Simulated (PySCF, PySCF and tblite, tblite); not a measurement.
**C3H6O2: a path driven as ring inversion, and NMR exchange**

How fast is ring inversion in C3H6O2 (`C1COCO1`), and when do the exchanging lines merge?

Programs: PySCF 2.14.0 with density-fitted response routines of our own, and tblite 0.8.0. All values are computed, except where a source is named. Atoms count from 0 throughout.

## Step 1: The starting structure

11 atoms, charge 0, multiplicity 1; geometry from: force field or distance geometry start.

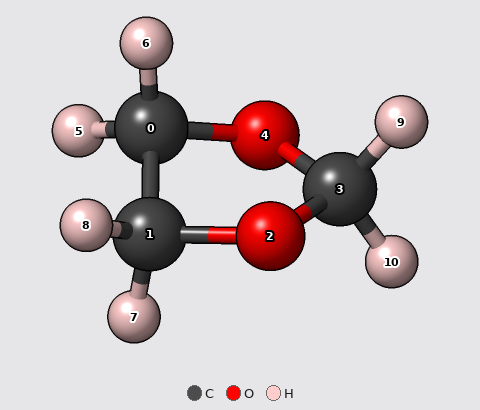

The starting geometry (carbon dark grey, oxygen red, hydrogen pink), atoms numbered.

## Step 2: GFN2-xTB relaxation, start minimum

The job: settings as JSON, then the geometry in Å.

```
{"job": {"xc": "GFN2-xTB", "basis": "xTB", "kind": "relax"}, "charge": 0, "multiplicity": 1}
C     -0.294400     1.032600     0.032300
C     -1.031800    -0.269300     0.180300
O      0.030900    -1.198000     0.489200
C      1.160000    -0.658500    -0.208500
O      0.894900     0.665500    -0.638700
H     -0.868600     1.775500    -0.544700
H     -0.025800     1.464800     1.000000
H     -1.493900    -0.582600    -0.742700
H     -1.768100    -0.268600     0.989500
H      2.013900    -0.662300     0.484300
H      1.388300    -1.296400    -1.067000
```

Command:

```
OMP_NUM_THREADS=1 python ens_run.py task.json out
```

One launch serves the whole session.

The log of the run:

```text
step      E/eV     max force
  0    -478.93663    1.386
  1    -478.98693    0.462
  2    -478.99666    0.265
  3    -479.00377    0.255
  4    -479.01032    0.247
  5    -479.01312    0.138
  6    -479.01504    0.117
  7    -479.01668    0.156
  8    -479.01801    0.145
  9    -479.01876    0.077
 10    -479.01925    0.063
 11    -479.01980    0.071
 12    -479.02052    0.104
 13    -479.02125    0.084
 14    -479.02187    0.073
 15    -479.02247    0.075
 16    -479.02316    0.085
 17    -479.02388    0.093
 18    -479.02445    0.055
 19    -479.02477    0.035
 20    -479.02493    0.029
 21    -479.02501    0.022
 22    -479.02503    0.009
 23    -479.02504    0.006
 24    -479.02504    0.006
 25    -479.02504    0.006
 26    -479.02505    0.004
 27    -479.02505    0.003
 28    -478.98513    0.968
 29    -479.01777    0.414
 30    -479.02455    0.196
 31    -479.02707    0.135
 32    -479.02811    0.081
 33    -479.02847    0.041
 34    -479.02867    0.042
 35    -479.02888    0.053
 36    -479.02908    0.045
 37    -479.02922    0.036
 38    -479.02934    0.038
 39    -479.02950    0.042
 40    -479.02977    0.071
 41    -479.03016    0.081
 42    -479.03053    0.067
 43    -479.03082    0.054
 44    -479.03108    0.061
 45    -479.03136    0.068
 46    -479.03161    0.051
 47    -479.03177    0.037
 48    -479.03187    0.035
 49    -479.03199    0.037
 50    -479.03216    0.047
 51    -479.03234    0.041
 52    -479.03252    0.040
 53    -479.03270    0.054
 54    -479.03299    0.066
 55    -479.03352    0.099
 56    -479.03436    0.156
 57    -479.03551    0.148
 58    -479.03709    0.135
 59    -479.03801    0.155
 60    -479.03566    0.371
 61    -479.04052    0.100
 62    -479.04163    0.092
 63    -479.04251    0.278
 64    -479.04492    0.068
 65    -479.04550    0.070
 66    -479.04641    0.092
 67    -479.04687    0.051
 68    -479.04740    0.047
 69    -479.04756    0.043
 70    -479.04798    0.043
 71    -479.04826    0.045
 72    -479.04853    0.050
 73    -479.04871    0.047
 74    -479.04893    0.042
 75    -479.04928    0.049
 76    -479.04972    0.046
 77    -479.05007    0.044
 78    -479.05031    0.045
 79    -479.05050    0.042
 80    -479.05027    0.086
 81    -479.05070    0.022
 82    -479.05074    0.013
 83    -479.05076    0.007
 84    -479.05076    0.007
 85    -479.05077    0.005
 86    -479.05077    0.004
 87    -479.05078    0.002
```

Gain 0.114 eV; displacement 0.42 Å root mean square.

## Step 3: Relaxed scan, ring torsion 2 driven

The job: settings as JSON, then the geometry in Å.

```
{"job": {"xc": "GFN2-xTB", "basis": "xTB", "coordinate": [["t", [1, 2, 3, 4], 1.0]], "kind": "drive"}, "charge": 0, "multiplicity": 1}
C     -0.261352     1.063881    -0.012330
C     -0.996414    -0.274489     0.238219
O     -0.071840    -1.260837    -0.175927
C      1.181419    -0.645256    -0.128505
O      0.993028     0.677211    -0.537945
H     -0.755758     1.696152    -0.750867
H     -0.130474     1.624043     0.922113
H     -1.901105    -0.388837    -0.360027
H     -1.240588    -0.398555     1.300766
H      1.591014    -0.677809     0.902476
H      1.862004    -1.148058    -0.818120
```

The log of the run:

```text
point  coordinate     E/eV
  0    -22.100     -479.04205
  1     -7.400     -479.03148
  2      7.300     -479.02520
  3     22.100     -479.02770
  4     36.700     -479.05054
```

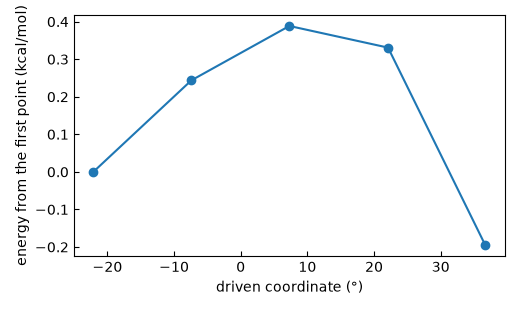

Energy along the scan.

## Step 4: Nudged elastic band, leg 1

Changed since step 3:

```diff
@@ -1,2 +1,2 @@
-{"job": {"xc": "GFN2-xTB", "basis": "xTB", "coordinate": [["t", [1, 2, 3, 4], 1.0]], "kind": "drive"}, "charge": 0, "multiplicity": 1}
+{"job": {"xc": "GFN2-xTB", "basis": "xTB", "kind": "neb"}, "charge": 0, "multiplicity": 1}
 C     -0.261352     1.063881    -0.012330
```

The log of the run:

```text
image   E - E0 / eV
  0       0.0000
  1       0.0135
  2       0.0215
  3       0.0257
  4       0.0228
  5       0.0106
  6       0.0000
```

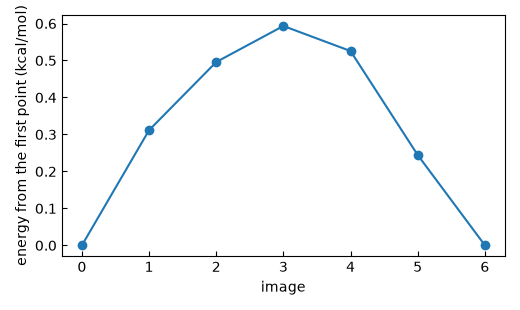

Energy along the band.

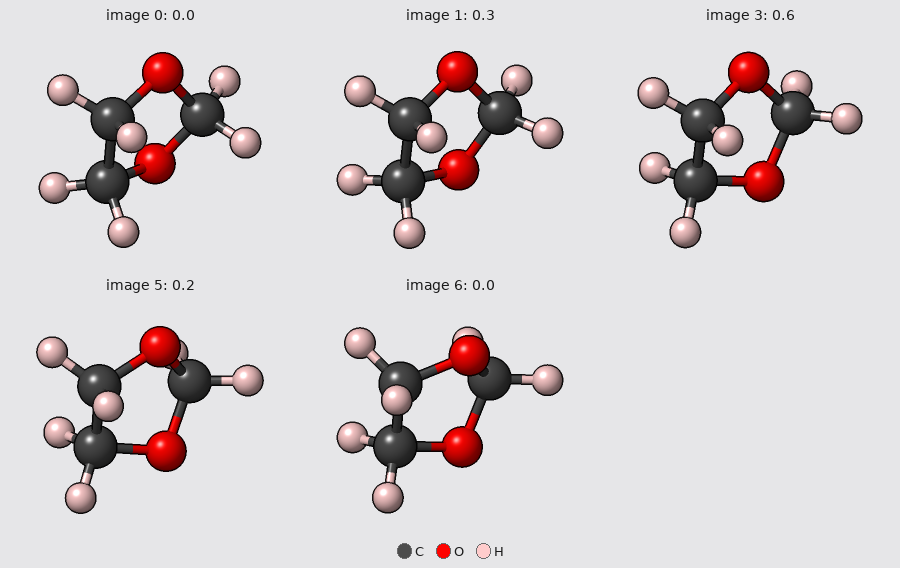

Images along the band, with energies in kcal/mol.

## Step 5: Saddle search, leg 1

The job: settings as JSON, then the geometry in Å.

```
{"job": {"xc": "GFN2-xTB", "basis": "xTB", "kind": "saddle"}, "charge": 0, "multiplicity": 1}
C     -0.306818     1.041558     0.003036
C     -1.041399    -0.288393     0.176628
O      0.016605    -1.191544     0.427009
C      1.175128    -0.656857    -0.165595
O      0.896555     0.640706    -0.619207
H     -0.809055     1.754745    -0.648887
H     -0.101941     1.498425     0.980662
H     -1.574645    -0.570099    -0.741164
H     -1.723259    -0.309647     1.025663
H      1.977235    -0.658814     0.591817
H      1.491594    -1.260080    -1.029962
```

The log of the run:

```text
step      E/eV     max force
  0    -479.02505   0.0282
  1    -479.02496   0.0348
  2    -479.02508   0.0105
  3    -479.02505   0.0064
  4    -479.02505   0.0014
lowest wavenumbers (cm-1): -77.8 221.8 642.8 714.6 897.4 973.5
```

Point group C2; 1 imaginary mode, 78i cm⁻¹, carried by O4, O2, C3, H9. Steps downhill from it reached both ends.

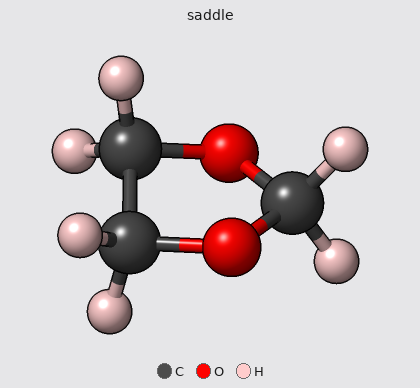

The saddle point.

## Step 6: Shieldings, start: PBE0/pcSseg-1 in benzene

The job: settings as JSON, then the geometry in Å.

```
{"job": {"kind": "nmr", "xc": "PBE0", "basis": "pcSseg-1", "solvent": "benzene", "pop": false}, "charge": 0, "multiplicity": 1}
C     -0.261352     1.063881    -0.012330
C     -0.996414    -0.274489     0.238219
O     -0.071840    -1.260837    -0.175927
C      1.181419    -0.645256    -0.128505
O      0.993028     0.677211    -0.537945
H     -0.755758     1.696152    -0.750867
H     -0.130474     1.624043     0.922113
H     -1.901105    -0.388837    -0.360027
H     -1.240588    -0.398555     1.300766
H      1.591014    -0.677809     0.902476
H      1.862004    -1.148058    -0.818120
```

The log of the run:

```text
coarse grid: 9152 points
cycle   1  E = -267.8878518337  dE =  7.711e-01  |g| = 6.881e-01  |ddm| = 2.800e+00
cycle   2  E = -267.8131468957  dE =  7.470e-02  |g| = 9.561e-01  |ddm| = 1.010e+00
cycle   3  E = -267.9689182415  dE = -1.558e-01  |g| = 5.373e-02  |ddm| = 6.269e-01
cycle   4  E = -267.9694182331  dE = -5.000e-04  |g| = 1.446e-02  |ddm| = 3.616e-02
cycle   5  E = -267.9694592684  dE = -4.104e-05  |g| = 6.528e-03  |ddm| = 1.445e-02
cycle   6  E = -267.9694687400  dE = -9.472e-06  |g| = 3.760e-04  |ddm| = 4.437e-03
final grid: 88272 points
cycle   7  E = -268.0213895065  dE = -1.627e-05  |g| = 1.299e-02  |ddm| = 1.836e-02
cycle   8  E = -268.0213601088  dE =  2.940e-05  |g| = 1.845e-02  |ddm| = 1.575e-02
cycle   9  E = -268.0214190288  dE = -5.892e-05  |g| = 7.947e-04  |ddm| = 9.615e-03
cycle  10  E = -268.0214191664  dE = -1.377e-07  |g| = 1.302e-04  |ddm| = 7.450e-04
cycle  11  E = -268.0214191699  dE = -3.499e-09  |g| = 1.972e-05  |ddm| = 1.015e-04
cycle  12  E = -268.0214191700  dE = -5.531e-11  |g| = 1.124e-05  |ddm| = 2.102e-05
converged SCF energy = -268.0214191700

GIAO shielding tensors (ppm)
atom      isotropic    diamagn.    paramagn.     s11        s22        s33       span
  0 C      119.833     246.612    -126.779     83.855    106.092    169.553     85.699
  1 C      119.830     246.553    -126.723     83.806    106.112    169.572     85.766
  2 O      262.495     396.981    -134.486    161.638    275.795    350.054    188.416
  3 C       87.083     243.151    -156.068     48.466     94.985    117.798     69.331
  4 O      262.520     396.966    -134.446    161.586    275.851    350.122    188.536
  5 H       27.514      29.142      -1.628     23.600     25.542     33.399      9.799
  6 H       27.791      29.485      -1.694     23.474     26.132     33.766     10.293
  7 H       27.514      29.172      -1.658     23.601     25.543     33.398      9.797
  8 H       27.792      29.516      -1.723     23.471     26.137     33.769     10.298
  9 H       26.914      29.020      -2.106     21.682     25.923     33.137     11.455
 10 H       26.199      28.076      -1.877     22.060     24.932     31.607      9.547
```

Wall time 16 s (1 thread of Intel Xeon Platinum 8488C, shared host); peak memory 0.55 GiB.

This run: HOMO -7.56 eV, LUMO 1.54 eV; dipole 1.75 D.

## Step 7: Shieldings, saddle of leg 1: PBE0/pcSseg-1 in benzene

The job: settings as JSON, then the geometry in Å.

```
{"job": {"kind": "nmr", "xc": "PBE0", "basis": "pcSseg-1", "solvent": "benzene", "pop": false}, "charge": 0, "multiplicity": 1}
C     -0.309096     1.045984     0.007193
C     -1.036249    -0.288815     0.179811
O      0.025299    -1.179262     0.456992
C      1.174032    -0.660742    -0.163153
O      0.911193     0.652497    -0.586603
H     -0.807994     1.744066    -0.663593
H     -0.127225     1.521795     0.980559
H     -1.548966    -0.578483    -0.747669
H     -1.732965    -0.314106     1.016569
H      1.997682    -0.688828     0.568128
H      1.454288    -1.254107    -1.048235
```

The log of the run:

```text
coarse grid: 9152 points
cycle   1  E = -267.8873153635  dE =  7.657e-01  |g| = 6.879e-01  |ddm| = 2.801e+00
cycle   2  E = -267.8151883616  dE =  7.213e-02  |g| = 9.489e-01  |ddm| = 9.855e-01
cycle   3  E = -267.9681501531  dE = -1.530e-01  |g| = 5.324e-02  |ddm| = 6.039e-01
cycle   4  E = -267.9686394464  dE = -4.893e-04  |g| = 1.333e-02  |ddm| = 3.520e-02
cycle   5  E = -267.9686729382  dE = -3.349e-05  |g| = 6.446e-03  |ddm| = 1.367e-02
cycle   6  E = -267.9686822219  dE = -9.284e-06  |g| = 3.672e-04  |ddm| = 4.365e-03
final grid: 88272 points
cycle   7  E = -268.0206880722  dE = -1.590e-05  |g| = 1.291e-02  |ddm| = 1.788e-02
cycle   8  E = -268.0206597065  dE =  2.837e-05  |g| = 1.826e-02  |ddm| = 1.564e-02
cycle   9  E = -268.0207172613  dE = -5.755e-05  |g| = 7.858e-04  |ddm| = 9.382e-03
cycle  10  E = -268.0207173964  dE = -1.351e-07  |g| = 1.235e-04  |ddm| = 7.253e-04
cycle  11  E = -268.0207173994  dE = -3.097e-09  |g| = 2.062e-05  |ddm| = 1.029e-04
cycle  12  E = -268.0207173995  dE = -5.662e-11  |g| = 1.103e-05  |ddm| = 1.910e-05
converged SCF energy = -268.0207173995

GIAO shielding tensors (ppm)
atom      isotropic    diamagn.    paramagn.     s11        s22        s33       span
  0 C      117.617     246.661    -129.044     83.195    108.336    161.320     78.125
  1 C      117.610     246.659    -129.049     83.183    108.329    161.319     78.136
  2 O      275.710     397.250    -121.540    174.907    274.515    377.707    202.800
  3 C       84.831     241.056    -156.225     49.515     86.140    118.837     69.322
  4 O      275.780     397.253    -121.473    174.924    274.580    377.834    202.910
  5 H       27.469      29.018      -1.549     23.913     25.665     32.831      8.918
  6 H       27.829      29.617      -1.788     22.945     26.024     34.517     11.572
  7 H       27.828      29.615      -1.787     22.945     26.024     34.515     11.570
  8 H       27.469      29.017      -1.549     23.913     25.663     32.830      8.917
  9 H       26.205      28.336      -2.131     21.682     25.205     31.728     10.047
 10 H       26.206      28.337      -2.131     21.681     25.206     31.730     10.049
```

Wall time 16 s (1 thread of Intel Xeon Platinum 8488C, shared host); peak memory 0.55 GiB.

In short: HOMO -7.25 eV, LUMO 1.64 eV; dipole 1.45 D.

(Part 1 of 2 ends here.)
